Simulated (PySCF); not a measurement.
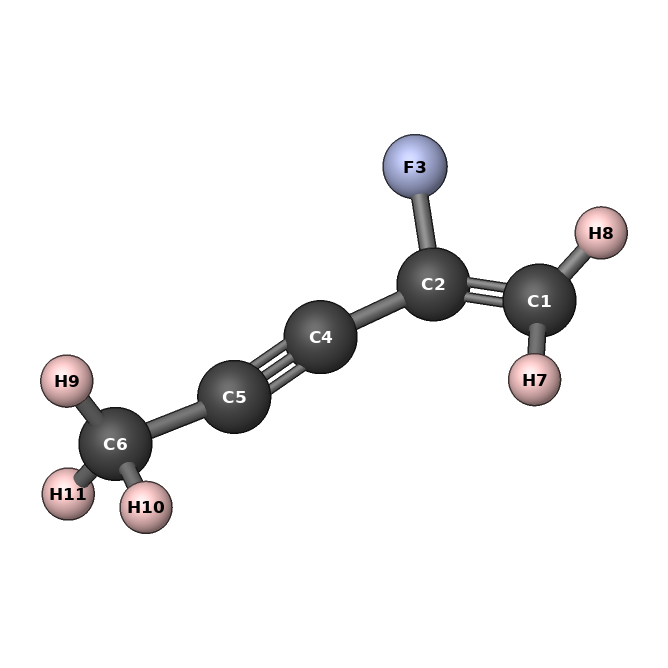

The questions are on isotropic NMR shieldings of the H atoms. Geometry: a frame of a GFN2-xTB molecular-dynamics simulation, not a minimum. Level of theory: GIAO PBE0/pcSseg-1 NMR shielding, non-relativistic, gas phase (PySCF 2.14.0).

List the isotropic NMR shieldings of the H atoms.

| atom | σ (ppm) |
| --- | --- |
| H7 | 25.60 |
| H8 | 26.20 |
| H9 | 30.53 |
| H10 | 30.57 |
| H11 | 31.19 |

The PBE0/pcSseg-1 NMR shielding run behind this (11 atoms in its input) took 20 s (wall time) on one thread (processor not recorded).
